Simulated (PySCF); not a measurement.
NMR shielding calculation, with input and output: C5H10

The run: NMR shielding calculation of C5H10 (2-methyl-1-butene), SMILES C=C(C)CC. Method and program: GIAO PBE0/pcSseg-1 NMR shielding, non-relativistic, gas phase (PySCF 2.14.0).

The geometry comes from this level: GFN2-xTB. Figures and captions count atoms from 1; the log counts them from 0 in places.

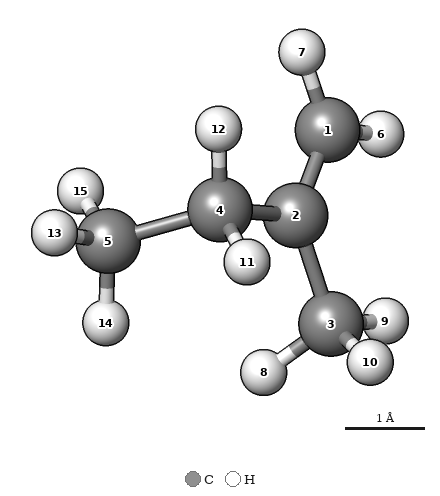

Figure 1. The input geometry (ball-and-stick view, seen at a tilt; atoms are numbered from 1 in the order of the input). Bond lengths as drawn: C–C 1.32 to 1.53 Å and C–H 1.08 to 1.09 Å.

**Results in brief**

| quantity | value |
| --- | --- |
| outcome | converged |
| total energy | −196.261176 hartree |
| HOMO | −7.06 eV |
| LUMO | 0.63 eV |
| dipole moment | 0.54 D |
| isotropic shielding, C | 29.5 to 169.3 ppm |
| isotropic shielding, H | 26.7 to 30.9 ppm |
| hardware | 1 CPU thread, shared host |
| wall time | 11 s |
| peak memory | 0.65 GiB |

**Input**
```
{"job": {"kind": "nmr", "xc": "PBE0", "basis": "pcSseg-1"}, "charge": 0, "multiplicity": 1}
C     -1.379987     0.932145     0.616166
C     -0.659503     0.226296    -0.239918
C     -1.165998    -1.042921    -0.854379
C      0.727983     0.644906    -0.645415
C      1.798920    -0.183379     0.066883
H     -2.368081     0.627374     0.917920
H     -1.011721     1.845337     1.052642
H     -0.517082    -1.877781    -0.593680
H     -2.172767    -1.268203    -0.512765
H     -1.175658    -0.957859    -1.940791
H      0.844389     0.525395    -1.725491
H      0.875954     1.698766    -0.402334
H      2.791226     0.167401    -0.207569
H      1.721416    -1.233467    -0.204144
H      1.686495    -0.096024     1.145308
```

The first line tells a small driver script what to run in PySCF; the rest is the geometry in Å.

Command:
```bash
OMP_NUM_THREADS=1 python <driver script> task.json out
```

**Output**
```
coarse grid: 11632 points
cycle   1  E = -196.1844252587  dE =  3.529e-01  |g| = 4.061e-01  |ddm| = 3.228e+00
cycle   2  E = -196.1827992462  dE =  1.626e-03  |g| = 4.231e-01  |ddm| = 7.426e-01
cycle   3  E = -196.2305486892  dE = -4.775e-02  |g| = 1.832e-02  |ddm| = 3.879e-01
cycle   4  E = -196.2305957834  dE = -4.709e-05  |g| = 1.129e-02  |ddm| = 2.544e-02
cycle   5  E = -196.2306197472  dE = -2.396e-05  |g| = 5.246e-03  |ddm| = 1.261e-02
cycle   6  E = -196.2306265065  dE = -6.759e-06  |g| = 9.955e-04  |ddm| = 4.756e-03
final grid: 109760 points
cycle   7  E = -196.2611597871  dE = -3.241e-05  |g| = 7.772e-03  |ddm| = 2.923e-02
cycle   8  E = -196.2611573882  dE =  2.399e-06  |g| = 8.378e-03  |ddm| = 1.344e-02
cycle   9  E = -196.2611756798  dE = -1.829e-05  |g| = 5.686e-04  |ddm| = 7.111e-03
cycle  10  E = -196.2611757423  dE = -6.242e-08  |g| = 2.666e-04  |ddm| = 6.667e-04
cycle  11  E = -196.2611757599  dE = -1.762e-08  |g| = 4.956e-05  |ddm| = 2.289e-04
cycle  12  E = -196.2611757604  dE = -5.505e-10  |g| = 1.475e-05  |ddm| = 5.546e-05
```

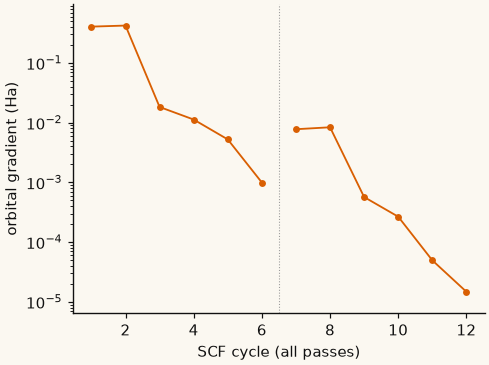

Figure 2. Convergence of the self-consistent field: orbital gradient against the SCF cycle. The dotted line marks the change from a coarse to the final integration grid. The first 6 cycles use a coarse grid, the final grid takes over at cycle 7, and the field converges after 12 cycles in all.

```
converged SCF energy = -196.2611757604

GIAO shielding tensors (ppm)
atom      isotropic    diamagn.    paramagn.     s11        s22        s33       span
  0 C       70.620     253.484    -182.864    -30.427    100.307    141.981    172.408
  1 C       29.531     261.377    -231.847    -96.619     24.069    161.142    257.761
  2 C      162.663     246.976     -84.313    142.899    158.056    187.034     44.135
  3 C      150.463     246.838     -96.375    138.815    141.059    171.513     32.698
  4 C      169.330     247.972     -78.642    152.856    169.018    186.116     33.260
  5 H       26.677      31.565      -4.888     23.914     25.344     30.775      6.862
  6 H       26.685      32.265      -5.580     23.569     25.367     31.118      7.549
  7 H       29.574      30.491      -0.917     25.177     29.504     34.041      8.864
  8 H       29.906      30.246      -0.340     26.075     28.607     35.036      8.960
  9 H       30.066      29.326       0.740     26.329     28.241     35.628      9.299
 10 H       29.814      31.213      -1.398     26.613     28.566     34.264      7.651
 11 H       29.475      31.976      -2.501     25.385     28.771     34.268      8.882
 12 H       30.506      29.143       1.363     26.451     27.599     37.470     11.019
 13 H       30.402      30.872      -0.470     25.873     29.985     35.348      9.475
 14 H       30.897      30.915      -0.018     27.102     29.219     36.370      9.268
```

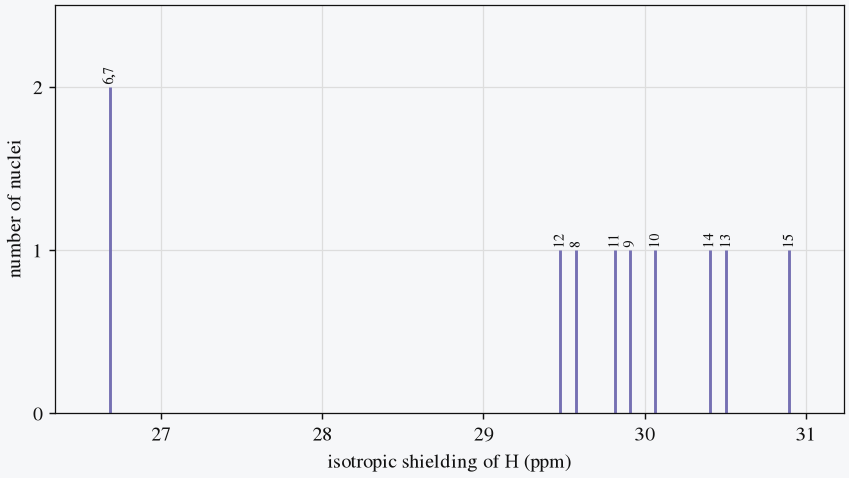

Figure 3. Isotropic shieldings of the hydrogen nuclei in this fixed geometry, labelled by atom number; shielding grows to the right, so chemical shift grows to the left. The least shielded is H6 (26.7 ppm), the most shielded H15 (30.9 ppm).

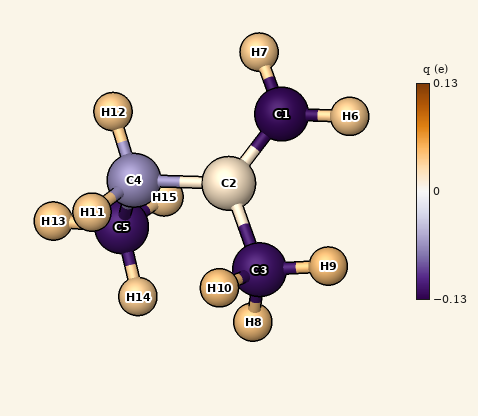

Figure 4. Hirshfeld charges, as the colour of each atom (ball-and-stick view, seen at a tilt; atoms are numbered from 1 in the order of the input). By element: C −0.12 to +0.02 and H +0.04 e.

Hardware used: one thread of Arm Neoverse V1. The machine was shared with other jobs.
